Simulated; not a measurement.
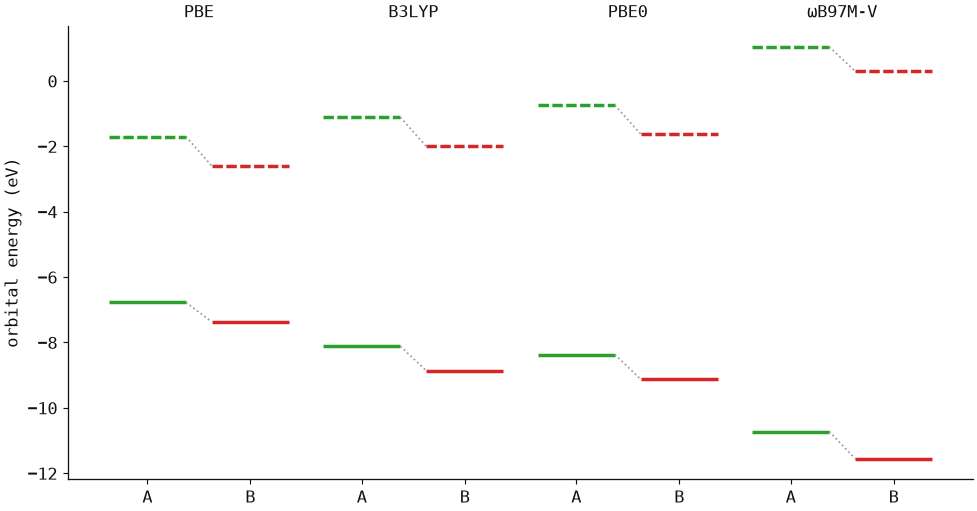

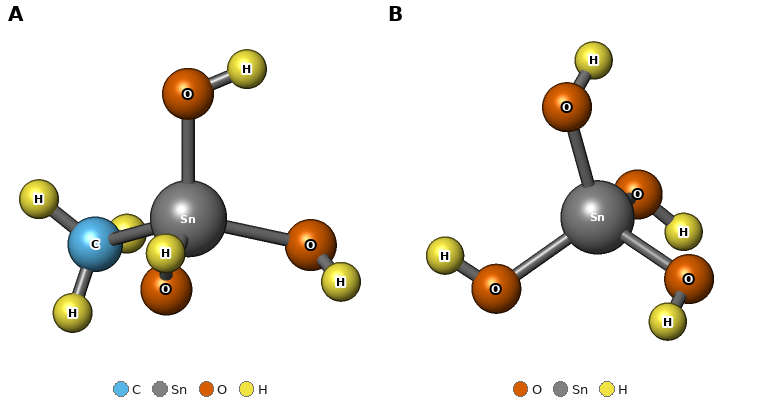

One change: A, CH₆O₃Sn (SMILES [CH3][Sn]([OH])([OH])[OH]), becomes B, SnH₄O₄ (SMILES [OH][Sn]([OH])([OH])[OH]). CH₃ on Sn is replaced by OH. HOMO (solid) and LUMO (dashed) computed in def2-TZVPP at PBE0-D4/def2-TZVP geometries, both minima by their frequencies, gas phase. Empty levels above zero depend strongly on the basis.

### What does the change do to HOMO and LUMO?

PBE: the HOMO falls by 0.59 eV, the LUMO falls by 0.90 eV, and the separation goes from 5.07 to 4.77 eV. B3LYP: the HOMO falls by 0.74 eV, the LUMO falls by 0.89 eV, and the separation goes from 7.00 to 6.86 eV. PBE0: the HOMO falls by 0.75 eV, the LUMO falls by 0.88 eV, and the separation goes from 7.63 to 7.50 eV. ωB97M-V: the HOMO falls by 0.83 eV, the LUMO falls by 0.75 eV, and the separation goes from 11.77 to 11.85 eV.

### Do the functionals agree on the effect?

They agree on the direction for both levels; the HOMO shift lies between −0.83 and −0.59 eV and the LUMO shift between −0.90 and −0.75 eV, while the separations themselves differ by up to 7.1 eV between functionals.

Note: core potentials past krypton; spin-orbit coupling is left out, and with Sn it can shift these values.
